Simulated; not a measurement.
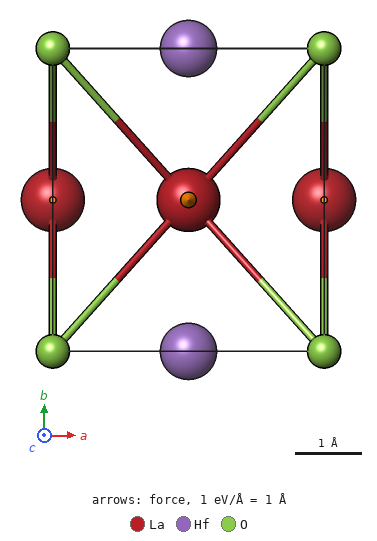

Starting geometry of a crystal of La$_{4}$HfO (a generated structure, set up in Pmmm) (coarse preliminary run) with the computed forces as orange arrows. A ball-and-stick model of the cell of the calculation, seen along the c axis.

Theory: DFT PBE, scalar-relativistic, plane waves, PAW. Set-up: plane-wave cutoff 420 eV; k-point mesh 4 × 4 × 4; occupations gaussian; smearing width 0.1 eV; no spin polarisation; cell and atoms relaxed; force threshold 0.04 eV/Å; at most 70 steps.

> Is this structure relaxed? If not, where do the atoms go?

It isn't relaxed: the largest force vector, on La atoms, is 1.48 eV/Å. Measured relative to the changing cell, the final displacements run against the starting forces (cosine between the two patterns −1.00). After 25 accepted moves (30 points after the start) the energy has fallen by 2682 meV per atom. The largest force component goes from 1.5 to 0.029 eV/Å. Pressure: 45.08 GPa at the start and 0.05 GPa at the end. The line search rejected the trial steps at points 15, 24 of the run, counted from 0. The SCF was repeated 3 times at an unchanged geometry on a basis and grid sized afresh for the cell, which shifted the energy by 161 meV per atom at most. The largest moves relative to the cell, 0.93 Å, are those of La atoms. O and Hf stay in place. The drawn cell changes as follows: a 4.136 → 6.903 Å (+66.9 %), b 4.617 → 3.297 Å (−28.6 %), c 7.165 → 8.146 Å (+13.7 %); the volume changes by +35.5 %. Among the contacts that change: La–La 2.413 → 4.596 Å, La–La 4.617 → 3.297 Å, Hf–Hf 4.617 → 3.297 Å, La–La 4.751 → 3.550 Å. Bond angles that change, for instance: O–La–O 88.4° → 85.8°, La–O–La 88.4° → 85.8°, La–O–La 91.6° → 94.2°. The space group stays Pmmm (No. 47).

Limits of the set-up: the k-point mesh may be coarse for a cell with partly filled bands.

The PBE cell relaxation behind this (6 atoms in its input) took 4.3 min (wall time) on one thread of AMD EPYC 9R45 (Zen 5), with a peak memory of 0.6 GiB. The command was `dft run input.yaml --threads 1 --pin off --max-ram 2560MiB --backend cpu --events-out ev --progress --plain --runs-dir out`. The host was shared, so the time is rough. The program was a development build.
